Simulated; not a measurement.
# The atoms of 59SiO₂–41ZnO (mol %) glass

A 59SiO₂–41ZnO (mol %) glass at 3.36 g/cm³. The cell comes from a melt at 4000 K, run with the pair potential of Pedone and co-workers (2006) and cooled to 300 K at 50 K/ps. After that the atoms were relaxed with PBE in the fixed cell. At this density PBE finds a pressure of 1.6 GPa: the cell would rather grow. The frame is the periodic cell; solids at its faces reach over the edge.

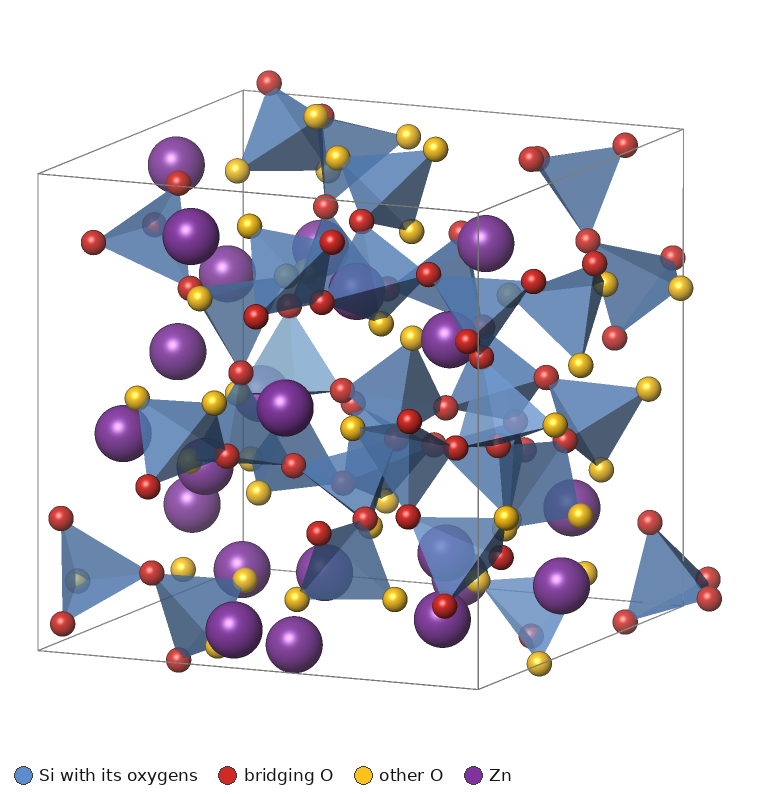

Each solid has a Si atom inside and that atom's oxygens at its corners. 43 of the 86 oxygens (red) bridge: they belong to two or more such atoms. The other 43 (yellow) don't. Neighbouring polyhedra share one corner each, never an edge. From a yellow oxygen the nearest Zn is 1.9 Å away on average, from a red one 3.1 Å: Zn sits where the network is cut.

Unless a measurement is named, the values are calculated.

Measured cost: 3.4 min on 8 threads of Arm Neoverse V1, shared host (relaxation of atoms, PBE, Zn11Si16O43, 140 atoms, k-mesh 1×1×1, cutoff 420 eV).
